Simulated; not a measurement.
# In2S2 4 layers, AB: dipole of the cell against applied field, fitted and tested on a withheld row

System: In2S2 4 layers, AB, 8 S and 8 In in the cell. Cell as run: a = 3.880, b = 3.880, c = 47.303 Å, angles 90.0, 90.0, 120.0°, 16 atoms. From the study “4-layer In2S2 (AB) in a perpendicular field”.

Method: plane-wave DFT, PBE-D3(BJ), built-in PAW (set soft_1); response to a field along the normal, atoms held; PAW set soft_1. The program's warnings: xc potential rough in thin density. Semilocal functionals give gaps that are too small, and excitons are not included. Spin-orbit coupling is left out, which matters for the bands of elements this heavy.

The table, with one value held back:

| applied field (V/Å) | dipole of the cell (e·Å) |
| --- | --- |
| -0.1 | -0.1994 |
| 0 | ? |
| 0.1 | 0.1968 |
| 0.2 | 0.3953 |
| 0.3 | 0.5944 |

**Question.** What dipole of the cell should the row at applied field = 0 V/Å hold? Fit a suitable law to the other rows.

**Law.** In a weak field the induced dipole is proportional to the field, so the points should lie on a straight line whose intercept is the permanent dipole. In symbols, p = c0 + c1 F, with dipole of the cell in e·Å.

**Fit.** Least squares on 4 rows: the means are 0.125 for F and 0.246775 for the value; the sums about the means are Sxx = 0.0875 and Sxy = 0.173613. So c1 = Sxy/Sxx = 1.98414 and c0 = 0.246775 − c1 × 0.125 = -0.0012429.

| applied field (V/Å) | computed | fit | computed − fit |
| --- | --- | --- | --- |
| -0.1 | -0.1994 | -0.19966 | 0.00026 |
| 0.1 | 0.1968 | 0.19717 | -0.00037 |
| 0.2 | 0.3953 | 0.39559 | -0.00029 |
| 0.3 | 0.5944 | 0.59400 | 0.00040 |

The slope, 1.98 e Å²/V, is the response of the cell; times 14.40 eV Å it is a polarisability volume α of 28.6 Å³. Over the cell's area of 13.04 Å², 4πα/A = 27.5 Å, which in a slab model is d (1 − 1/ε).

**Prediction.** At applied field = 0 V/Å the law predicts -0.00124 e·Å. The computed value is -0.0013 e·Å, within one unit of its last digit of the prediction. The row lies between fitted rows, so this is an interpolation. The miss is of the size of the rounding of the printed values.

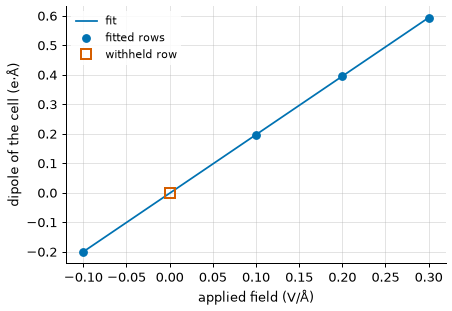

The rows, the fitted law and the withheld row.

Measured cost of this study's runs, whether or not they are used above (PBE-D3(BJ), InS, 16 atoms, k-mesh 12×12×1, cutoff 420 eV), all on 4 threads of AMD EPYC 9R14 (Zen 4), shared host:

| run | runs | wall time |
| --- | --- | --- |
| SCF, bands and DOS | 1 | 54 s |
| SCF and bands | 4 | 55 to 59 s each |

[Hosts, paths, dates, database ids (printed as entryN), source tags and the programs' standing remarks are cut or masked in the printed files.]

[Maps of the electrostatic potential energy from the program leave out the sawtooth potential of an applied field or a dipole correction, so their vacuum need not be flat; planar profiles and work functions include it.]
